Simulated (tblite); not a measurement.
**Run report: SiH$_{2}$O (charge +1), frequency calculation**

- system: SiH$_{2}$O, charge +1, multiplicity 2
- method: GFN2-xTB harmonic vibrations, gas phase (tblite 0.8.0)

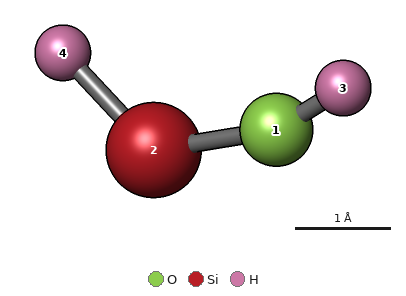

The structure (ball-and-stick view, seen at a tilt; atoms are numbered from 1 in the order of the input).

### The input
```
{"job": {"kind": "ir", "xc": "GFN2-xTB", "basis": "xTB"}, "charge": 1, "multiplicity": 2}
O      1.130461    -0.345204    -0.095696
Si    -0.338213     0.118092    -0.224987
H      2.095429    -0.316141    -0.032931
H     -0.819341     1.491848    -0.348078
```

The first line tells a small driver script what to run in tblite; the rest is the geometry in Å.

Hardware: 1 CPU thread, shared host.

Launch command:
```bash
OMP_NUM_THREADS=1 python <driver script> task.json out
```

### The program's output
```
mode    cm-1     km/mol
  1     271.6    242.09
  2     356.9    193.56
  3     502.2      2.62
  4    1174.0    151.85
  5    2230.4     12.43
  6    3369.2    204.97
ZPE 47.279  H(298)-E 59.956  G(298)-E -16.091 kJ/mol  S 255.06 J/(mol K)
```

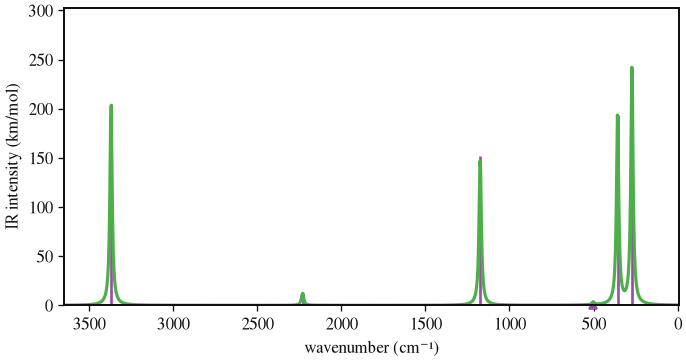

Harmonic infrared spectrum, unscaled: sticks (degenerate modes added up, dark ones marked on the axis) with a Lorentzian envelope of 16 cm⁻¹ full width, scaled to the tallest stick. 6 modes from 272 to 3369 cm⁻¹, none imaginary. The strongest line is at 272 cm⁻¹ (242 km/mol). All modes, in cm⁻¹ (km/mol): 272 (242), 357 (194), 502 (2.6), 1174 (152), 2230 (12.4), 3369 (205).

### Results in brief

```tsv
quantity	value
outcome	converged
total energy	−172.7047 eV
zero-point energy	11.3000 kcal/mol
peak memory	0.4 GiB
```

Time and hardware: the GFN2-xTB harmonic vibrations run behind this (4 atoms in its input) took 0.07 s of wall time on one thread of Arm Neoverse V1. The machine was shared with other jobs, which can slow a run.
